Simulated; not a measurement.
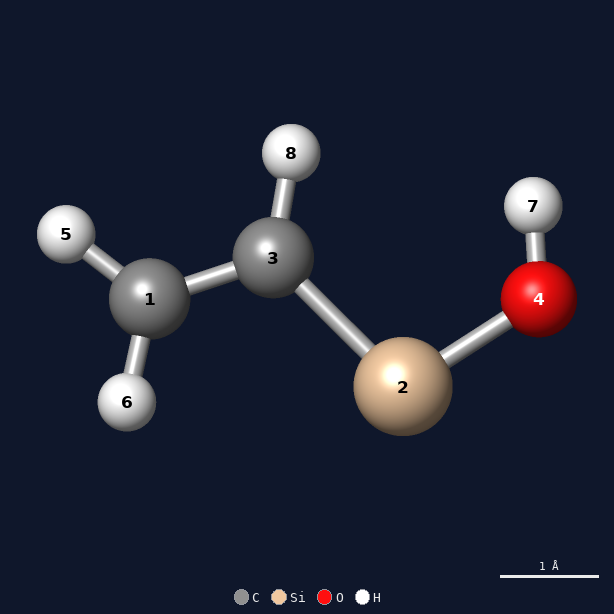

Numbered structure. Computed geometry: PBE0-D4/def2-TZVP optimisation. No frequency run is at hand to confirm it as a minimum.

Which atoms are bonded, and how long are the bonds?

```json
{"bond": "C1–C3", "length (Å)": "1.336"}
{"bond": "C1–H5", "length (Å)": "1.087"}
{"bond": "C1–H6", "length (Å)": "1.089"}
{"bond": "Si2–C3", "length (Å)": "1.887"}
{"bond": "Si2–O4", "length (Å)": "1.656"}
{"bond": "C3–H8", "length (Å)": "1.092"}
{"bond": "O4–H7", "length (Å)": "0.961"}
```

Run time: the PBE0-D4/def2-TZVP run behind this (8 atoms in its input) took 23 s of wall time on 2 threads of Arm Neoverse V2. The host was shared, and the program was a development build.
